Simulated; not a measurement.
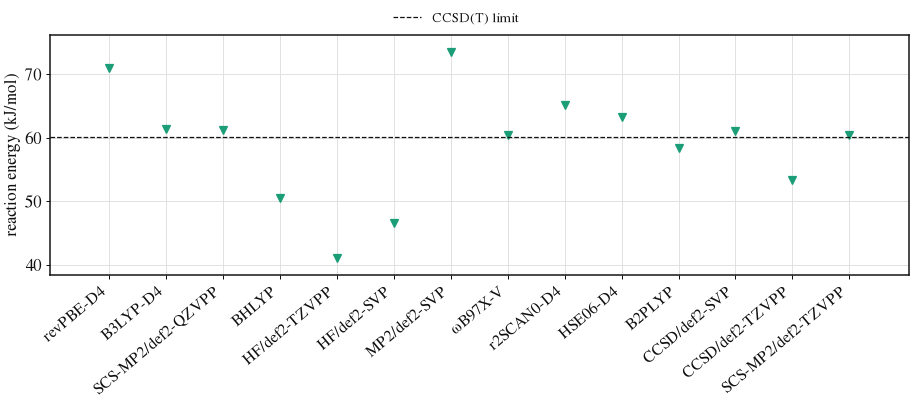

Electronic reaction energy of BHSeClF (FB(Cl)[SeH]) + H₂ ([H][H]) → BH₂SeF (FB[SeH]) + HCl (Cl) (SMILES in brackets) at several levels (functionals in def2-TZVPP unless a basis is named), isolated molecules at PBE0-D4 triple-zeta geometries, minima by their frequencies, no zero-point or thermal terms. The line is frozen-core CCSD(T) at the basis limit (MP2 extrapolated from triple and quadruple zeta, plus CCSD(T) less MP2 in a smaller set). B2PLYP holds a correlation term that converges slowly with the basis, so part of the distance to the limit is basis error. No dispersion term is added to BHLYP and B2PLYP. The distance of SCS-MP2/def2-QZVPP, HF/def2-SVP, MP2/def2-SVP, CCSD/def2-SVP, CCSD/def2-TZVPP and SCS-MP2/def2-TZVPP to the limit includes basis error.

**Which level comes closest to the line (CCSD(T) limit), and which misses most?**

Closest ωB97X-V (60.5 kJ/mol) and SCS-MP2/def2-TZVPP (60.5 kJ/mol), against 60.1 kJ/mol; farthest HF/def2-TZVPP (41.0 kJ/mol).

**What range do the values span, the line included?**

From 41.0 kJ/mol (HF/def2-TZVPP) to 73.5 kJ/mol (MP2/def2-SVP).

Known limits of this run: no scalar relativity up to krypton; outer-core shells are correlated without core-valence functions, which makes the correlated values less sure.
